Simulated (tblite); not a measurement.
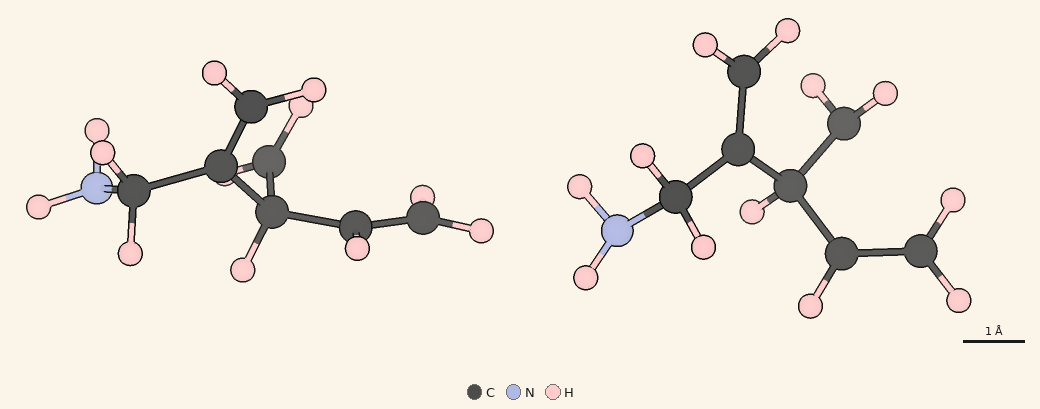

Two geometries of C$_{7}$H$_{12}$N (multiplicity 2), drawn at one scale. One is the start of a relaxation, the other its converged end. A ball-and-stick model, seen at a tilt.

Level of theory: GFN2-xTB geometry optimisation, gas phase (tblite). 

Which of the two is the end point?

Answer. The left one is the relaxed one. Over 248 geometry steps the energy falls by 53.4 kJ/mol. The largest move after the best rigid fit is that of an H atom, 1.86 Å. By element the largest moves are H 1.86 Å, C 1.12 Å, N 0.98 Å. Among the contacts that change: C–C 1.486 → 1.525 Å, C–C 1.512 → 1.475 Å, H–N 1.050 → 1.014 Å, C–H 1.106 → 1.077 Å. Bond angles that change, for instance: C–C–C 111.9° → 104.8°, C–C–C 122.0° → 115.5°, C–C–H 114.1° → 120.2°. Among other motions, groups turn about C–C by about 80°.

The GFN2-xTB geometry optimisation behind this (20 atoms in its input) took 1.7 s of wall time on one thread of Arm Neoverse V1, with a peak memory of 0.18 GiB. The host was shared, so the time is rough.
